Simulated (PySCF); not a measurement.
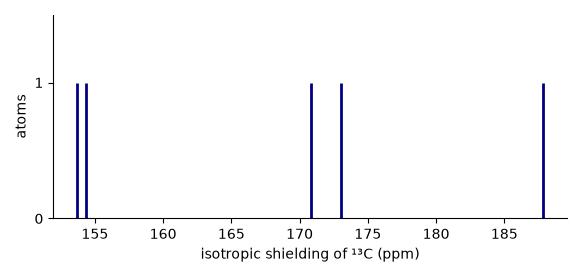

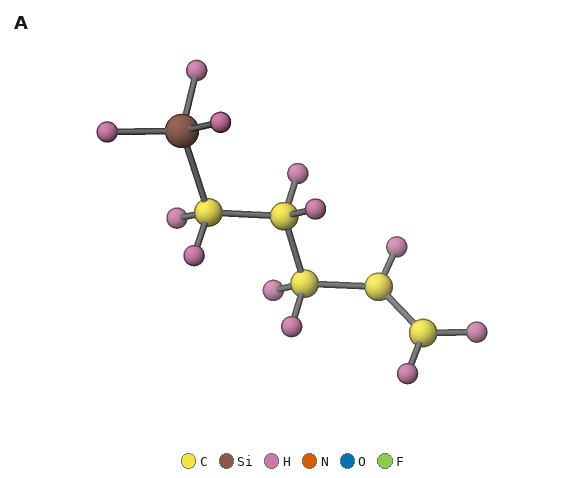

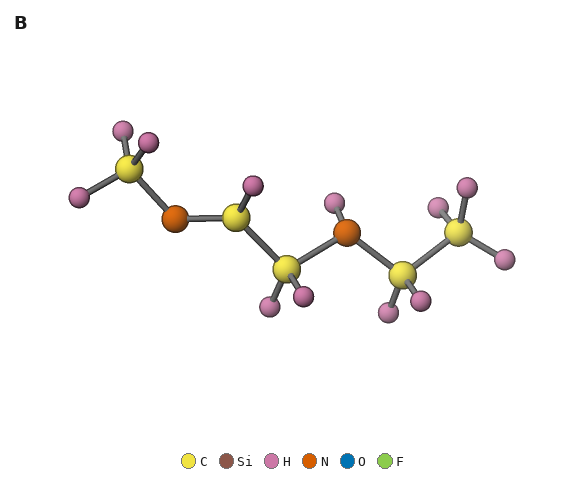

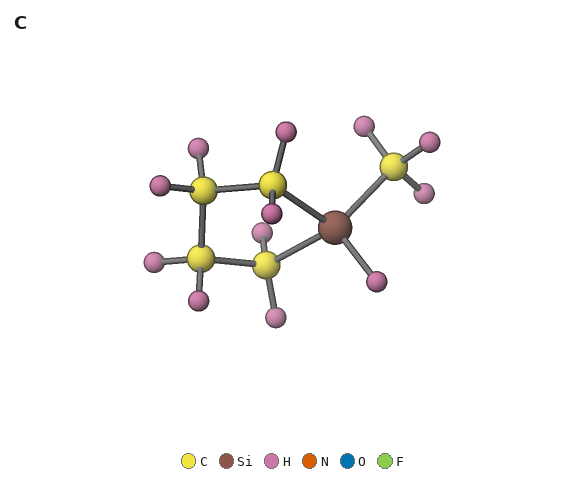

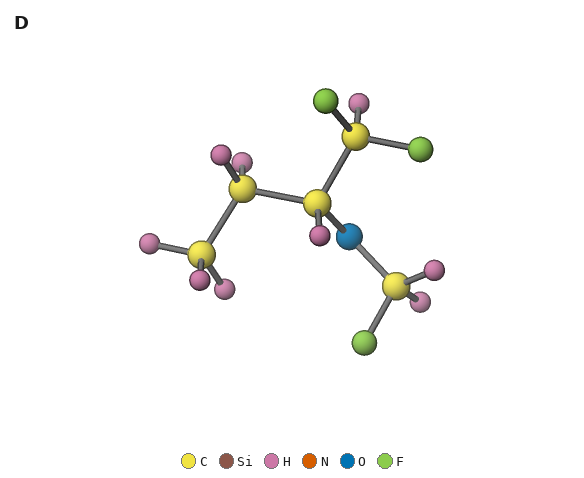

The sticks are computed shieldings of one of the molecules, for one fixed geometry (PBE0-D3(BJ)/def2-SVP) with near-equal lines merged to their mean. Low shielding means a high chemical shift. Method: GIAO PBE0/pcSseg-1 NMR shielding, non-relativistic, gas phase (PySCF 2.14.0).

Question: Which molecule gives this pattern?

Answer: C, `C[SiH]1CCCC1`. Its 5 C atoms give lines at 153.7, 154.3, 170.9, 173.0, 187.9 ppm.

Timing: 4 timed runs behind this (PBE0/pcSseg-1 NMR shielding; inputs of 18 to 19 atoms) took 21 to 35 s of wall time each, on one thread of various Arm Neoverse and Intel Xeon processors. The hosts were shared, so the times are rough.
